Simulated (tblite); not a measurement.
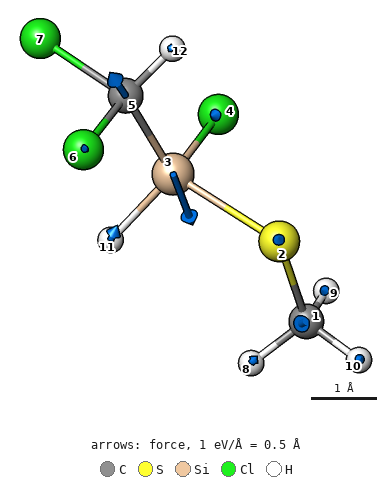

Starting geometry of C2H5Cl3SSi with the computed forces as blue arrows. Style: ball-and-stick. Shown from a free direction.

Method: tblite, GFN2-xTB geometry optimisation, gas phase. 

> What follows when this structure is relaxed?

It isn't relaxed: the largest force vector, on Si3, is 2.53 eV/Å. The final displacements have little in common with the starting forces (cosine between the two patterns 0.14). S2 moves most after the best rigid fit: 0.32 Å. By element the largest moves are S 0.32 Å, H 0.31 Å, Cl 0.30 Å, Si 0.21 Å, C 0.09 Å. Among the contacts that change: Si3–C5 1.847 → 1.919 Å, Si3–Cl4 2.047 → 2.008 Å, Si3–H11 1.491 → 1.455 Å, C5–Cl6 1.794 → 1.776 Å. Bond angles that change, for instance: S2–Si3–C5 111.6° → 105.1°, C5–Si3–H11 113.3° → 108.0°, S2–Si3–H11 107.3° → 112.5°. Among other motions, groups turn about S2–Si3 by about 20°. After 56 geometry steps the energy has fallen by 0.162 eV.

Time and hardware: the GFN2-xTB geometry optimisation behind this (12 atoms in its input) took 0.93 s of wall time on one thread of Arm Neoverse N1, with a peak memory of 0.18 GiB. The host was shared, so the time is rough.
